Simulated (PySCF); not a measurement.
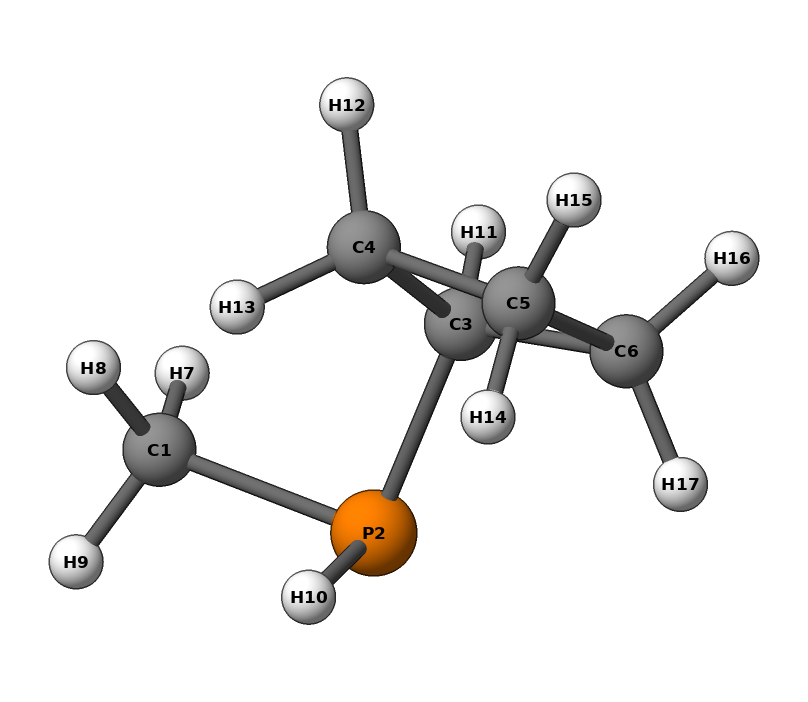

The questions are on Hirshfeld charges. Computed geometry: GFN2-xTB optimisation. No frequency run is at hand to confirm it as a minimum. Method: PBE0/pcSseg-1, gas phase (PySCF 2.14.0).

Q: Which atom carries the highest charge (most positive or least negative)?

A: P2 (0.10 e).

Q: And the lowest?

A: C1 (−0.17 e).

Give the Hirshfeld charges atom by atom.

```tsv
atom	value (e)
C1	−0.17
P2	0.10
C3	−0.07
C4	−0.07
C5	−0.07
C6	−0.07
H7	0.04
H8	0.04
H9	0.04
H10	−0.02
H11	0.03
H12	0.04
H13	0.03
H14	0.04
H15	0.04
H16	0.04
H17	0.03
```

The geometry is semi-empirical. Around P such bond lengths and angles can be off by a tenth of an ångström or more and by several degrees, and values that hang on the shape move with them.

The PBE0/pcSseg-1 NMR shielding run behind this (17 atoms in its input) took 52 s (wall time) on one thread (processor not recorded).
